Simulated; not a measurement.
## MgTe2: one change and its effect

System: MgTe2, multiplicity 3.
Method of run A: UKS PBE-D4/def2-TZVP.

The geometry: PBE-D4/def2-TZVP start. Text and figures count atoms from 1; the logs count them from 0 in places.

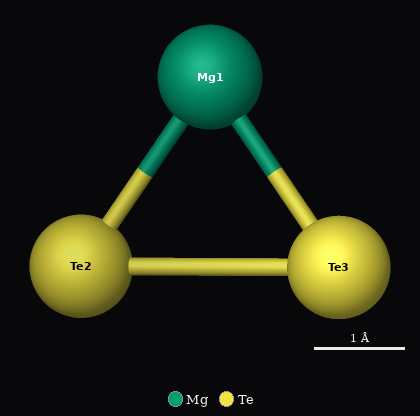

**Figure 1.** The starting structure (ball-and-stick view, seen at a tilt; atoms are numbered from 1 in the order of the input). Sticks mark near contacts. Bond lengths as drawn: Mg–Te 2.59 Å and Te–Te 2.97 Å.

The input, run A:
```yaml
crystal:
  periodic: [false, false, false]
  atoms:
    - {symbol: Mg, position_ang: [1.186589, -0.409783, 0.653903]}
    - {symbol: Te, position_ang: [-0.513204, -0.982236, -1.216382]}
    - {symbol: Te, position_ang: [-0.673384, 1.392010, 0.562479]}
basis:
  gaussian: {orbitals: def2-TZVP}
magnetization: {spin_polarized: true, initial_magnetization: 2}
hamiltonian: {xc: pbe, dispersion: d4}
scf: {lower_state_search: "off"}
output: {orbitals: {seedname: orbitals}}
relax: {f_tol: 0.02, max_steps: 100}
```

Command:
```bash
dft run in.yaml --threads 4 --pin off --events-out ev --progress --plain --max-ram 3916MiB
```

Hardware: 4 threads of Arm Neoverse V2, 23 GiB of memory available, shared host.

Output, shortened to warnings, some set-up lines, iterations and results (run A):
```
[...]
mean field evaluation 1: about -20025.8679 eV, gradient 1.6e1 eV
mean field evaluation 2: about -20005.1901 eV, gradient 5.3e1 eV
mean field evaluation 4: about -20028.3841 eV, gradient 6.0e0 eV
mean field evaluation 8: about -20027.3350 eV, gradient 9.0e0 eV
mean field evaluation 16: about -20028.4338 eV, gradient 5.3e-1 eV
relax step   1: F+E_penalty+E_count = -20028.55228661 eV  Δ(F+E_penalty+E_count) = +0.000e0 eV  max|allowed force component| = 1.655e0 eV/Å  Δτ_max = 0.0000 Å  (67 SCF iters, …
mean field evaluation 32: about -20028.9375 eV, gradient 2.6e-6 eV
relax step   2: F+E_penalty+E_count = -20029.05698912 eV  Δ(F+E_penalty+E_count) = -5.047e-1 eV  max|allowed force component| = 7.756e-1 eV/Å  Δτ_max = 0.1942 Å  (33 SCF …
relax step   3: F+E_penalty+E_count = -20029.10604099 eV  Δ(F+E_penalty+E_count) = -4.905e-2 eV  max|allowed force component| = 2.060e-1 eV/Å  Δτ_max = 0.0570 Å  (23 SCF …
relax step   4: F+E_penalty+E_count = -20029.10937644 eV  Δ(F+E_penalty+E_count) = -3.335e-3 eV  max|allowed force component| = 1.490e-2 eV/Å  Δτ_max = 0.0145 Å  (23 SCF …
Total energy: -20029.10941086 eV, -736.0561946312 hartree
Atom 0 at     1.393404    -0.483618     0.765932 Å, force    -0.014019     0.009590    -0.003902 eV/Å
Atom 1 at    -0.623459    -0.839865    -1.193166 Å, force     0.001761     0.005305     0.005732 eV/Å
Atom 2 at    -0.769944     1.323474     0.427234 Å, force     0.012258    -0.014895    -0.001830 eV/Å
Dipole moment:     0.239629    -0.083645     0.131337 e Å
Checks for a lower state left out: stability, starts, cluster_reference, orbital_swaps, neighbouring_geometries, increment
```

The input of run B differs as follows (lines with − go, lines with + come):
```diff
-magnetization: {spin_polarized: true, initial_magnetization: 2}
+magnetization: {spin_polarized: true, initial_magnetization: 4}
```

What does this change do to the results?

With the same method and basis, run B lies 40.9 kcal/mol higher. The HOMO goes from −4.39 to −4.12 eV. The LUMO goes from −4.48 to −5.24 eV. Where the LUMO lies below the HOMO, the two belong to different spins, or the levels aren't filled from the bottom. The dipole moment goes from 1.37 to 1.49 D.

Output, shortened to warnings, some set-up lines, iterations and results (run B):
```
[...]
mean field evaluation 1: about -20026.4863 eV, gradient 9.1e0 eV
mean field evaluation 2: about -20026.1434 eV, gradient 1.4e1 eV
mean field evaluation 4: about -20027.0528 eV, gradient 8.1e-1 eV
mean field evaluation 8: about -20027.0544 eV, gradient 1.1e-2 eV
mean field evaluation 16: about -20026.8008 eV, gradient 1.9e-4 eV
relax step   1: F+E_penalty+E_count = -20026.91910826 eV  Δ(F+E_penalty+E_count) = +0.000e0 eV  max|allowed force component| = 2.021e0 eV/Å  Δτ_max = 0.0000 Å  (18 SCF iters, …
relax step   2: F+E_penalty+E_count = -20027.27962200 eV  Δ(F+E_penalty+E_count) = -3.605e-1 eV  max|allowed force component| = 3.402e-1 eV/Å  Δτ_max = 0.1624 Å  (26 SCF …
mean field evaluation 32: about -20027.2121 eV, gradient 5.1e-1 eV
relax step   3: F+E_penalty+E_count = -20027.32964285 eV  Δ(F+E_penalty+E_count) = -5.002e-2 eV  max|allowed force component| = 1.352e-1 eV/Å  Δτ_max = 0.0650 Å  (22 SCF …
relax step   4: F+E_penalty+E_count = -20027.33610679 eV  Δ(F+E_penalty+E_count) = -6.464e-3 eV  max|allowed force component| = 3.684e-2 eV/Å  Δτ_max = 0.0372 Å  (22 SCF …
relax step   5: F+E_penalty+E_count = -20027.33638830 eV  Δ(F+E_penalty+E_count) = -2.815e-4 eV  max|allowed force component| = 5.239e-3 eV/Å  Δτ_max = 0.0064 Å  (24 SCF …
Total energy: -20027.33642359 eV, -735.9910385509 hartree
Atom 0 at     1.381473    -0.477118     0.761273 Å, force     0.005239    -0.001816     0.002882 eV/Å
Atom 1 at    -0.607420    -0.996055    -1.305627 Å, force    -0.002493    -0.000877    -0.002773 eV/Å
Atom 2 at    -0.774053     1.473164     0.544353 Å, force    -0.002746     0.002693    -0.000108 eV/Å
Dipole moment:     0.260910    -0.090112     0.143775 e Å
Checks for a lower state left out: stability, starts, cluster_reference, orbital_swaps, neighbouring_geometries, increment
```

The two runs side by side:

```tsv
quantity	run A	run B
outcome	converged	converged
total energy (hartree)	−736.056195	−735.991039
HOMO (eV)	−4.39	−4.12
LUMO (eV)	−4.48	−5.24
dipole moment (D)	1.37	1.49
⟨S²⟩	2.003	6.007
largest force (eV/Å)	0.019	0.006
basis functions	132	132
wall time (shared host)	5 s	4.9 s
```
